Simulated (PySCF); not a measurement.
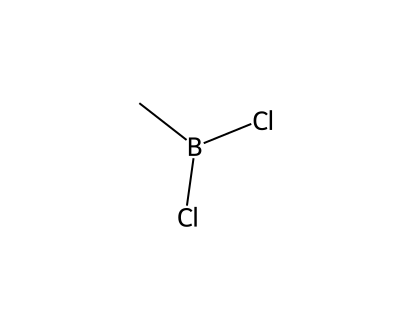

The geometry was computed by an optimisation with PBE0-D3(BJ)/def2-TZVP. No frequency run is at hand to confirm it as a minimum. Program: PySCF 2.14.0.

At this fixed geometry, give HOMO energy (eV), HOMO–LUMO gap (eV) at these levels: B97-2/pcSseg-2; KT3/pcSseg-2; PBE0/pcSseg-2; WP04/pcSseg-2 in chloroform (IEF-PCM); ωB97X-D/pcSseg-2; ωB97X-D/pcSseg-2 in chloroform (IEF-PCM).

```json
{"level": "B97-2/pcSseg-2", "HOMO energy (eV)": "−8.73", "HOMO–LUMO gap (eV)": "7.47"}
{"level": "KT3/pcSseg-2", "HOMO energy (eV)": "−7.71", "HOMO–LUMO gap (eV)": "5.55"}
{"level": "PBE0/pcSseg-2", "HOMO energy (eV)": "−8.99", "HOMO–LUMO gap (eV)": "7.72"}
{"level": "WP04/pcSseg-2 in chloroform (IEF-PCM)", "HOMO energy (eV)": "−10.05", "HOMO–LUMO gap (eV)": "6.91"}
{"level": "ωB97X-D/pcSseg-2", "HOMO energy (eV)": "−10.87", "HOMO–LUMO gap (eV)": "11.48"}
{"level": "ωB97X-D/pcSseg-2 in chloroform (IEF-PCM)", "HOMO energy (eV)": "−10.89", "HOMO–LUMO gap (eV)": "11.60"}
```

Timing: 6 timed runs behind this (inputs of 7 atoms) took 20 to 29 s of wall time each (median 27 s), on one thread of Arm Neoverse N1. Of these: B97-2/pcSseg-2 NMR shielding, 20 s; PBE0/pcSseg-2 NMR shielding, 29 s. The times give a sense of scale, and aren't a controlled comparison. The hosts were shared with other jobs, which can slow a run.
